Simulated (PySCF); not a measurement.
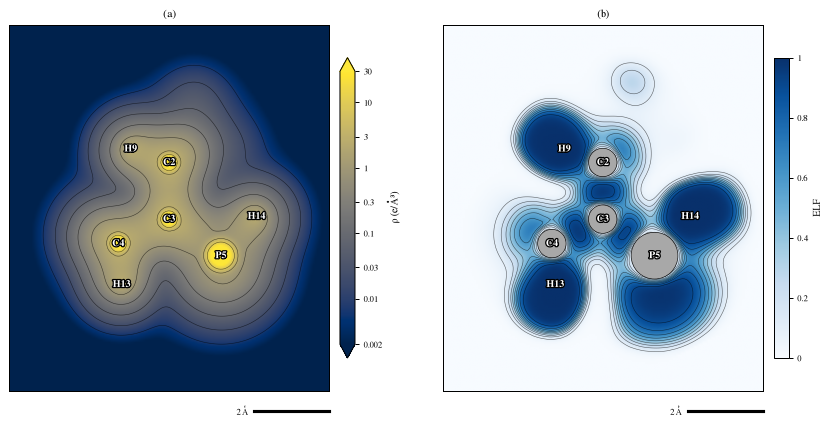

C₄H₉P. (a) total electron density; (b) electron localisation function on the plane of atoms C4, C3 and P5. Grey discs cover the atomic cores in the ELF map.

Geometry: GFN2-xTB, dihedral held.

The calculation used PBE0/pcSseg-1, SCF density, gas phase, non-relativistic in PySCF.

```xyz
14

C    -1.2380   -1.1112   -0.3467
C    -0.8039    0.1469    0.4050
C     0.5187    0.6812   -0.0731
C     0.4982    2.0736   -0.6184
P     1.9823   -0.1431    0.0168
H    -2.1992   -1.4587    0.0250
H    -0.5107   -1.9099   -0.2188
H    -1.3319   -0.9025   -1.4104
H    -1.5667    0.9187    0.2830
H    -0.7371   -0.0916    1.4715
H     0.1621    2.7702    0.1519
H    -0.2017    2.1467   -1.4529
H     1.4855    2.3808   -0.9586
H     1.4838   -1.2981    0.6368
```

What do the fields say about this system?

- The section cuts through C, P and H sites.
- C–C (1.50 Å): ρ at the midpoint is about 1.7 e/Å³; the ELF peaks at about 0.95 between the atoms, as expected for localised, covalent bonding.
- C–P (1.68 Å): ρ at the midpoint is about 1.4 e/Å³; the ELF peaks at about 0.90 between the atoms: localised, covalent bonding.
- C–H (1.09 Å): ρ at the midpoint is about 2 e/Å³; the ELF climbs to about 1 towards the hydrogen, as it does in any bond to H: a covalent bond by its length.
- P–H (1.40 Å): ρ is about 1.1 e/Å³ halfway; the ELF climbs to about 1 towards the hydrogen.
- The ELF also peaks beside P5, away from the bonds: lone-pair regions.

Time and hardware: the PBE0/pcSseg-1 NMR shielding run behind this (14 atoms in its input) took 49 s (wall time) on one thread (processor not recorded).
